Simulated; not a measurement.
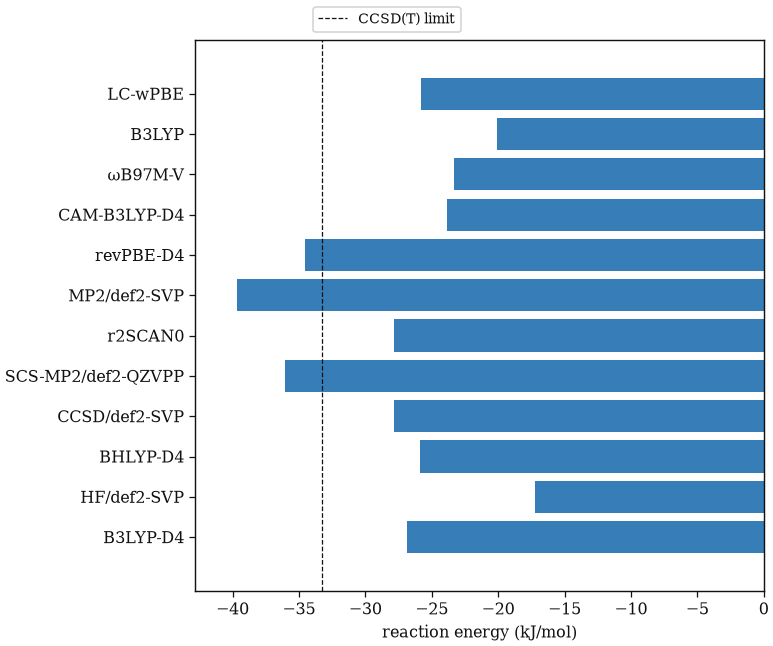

Electronic reaction energy of C₅H₄FN (Fc1cccnc1) + NH₃ (N) → C₅H₆N₂ (Nc1cccnc1) + HF (F) (SMILES in brackets) at several levels (functionals in def2-TZVPP unless a basis is named), isolated molecules at PBE0-D4 triple-zeta geometries, minima by their frequencies, no zero-point or thermal terms. The line is frozen-core CCSD(T) at the basis limit (MP2 extrapolated from triple and quadruple zeta, plus CCSD(T) less MP2 in a smaller set). No dispersion term is added to LC-wPBE, B3LYP and r2SCAN0. The distance of MP2/def2-SVP, SCS-MP2/def2-QZVPP, CCSD/def2-SVP and HF/def2-SVP to the limit includes basis error.

Q: Which level comes closest to the line (CCSD(T) limit), and which misses most?

A: Closest revPBE-D4 (−34.5 kJ/mol), against −33.3 kJ/mol; farthest HF/def2-SVP (−17.2 kJ/mol).

Q: What do zero-point energy and temperature add?

A: Zero-point change −0.6 kJ/mol; at 298.15 K and 1 bar the CCSD(T) limit plus thermal terms gives an enthalpy of reaction of −33.5 and a free energy of −30.5 kJ/mol (harmonic PBE0-D4 modes, ideal gas).
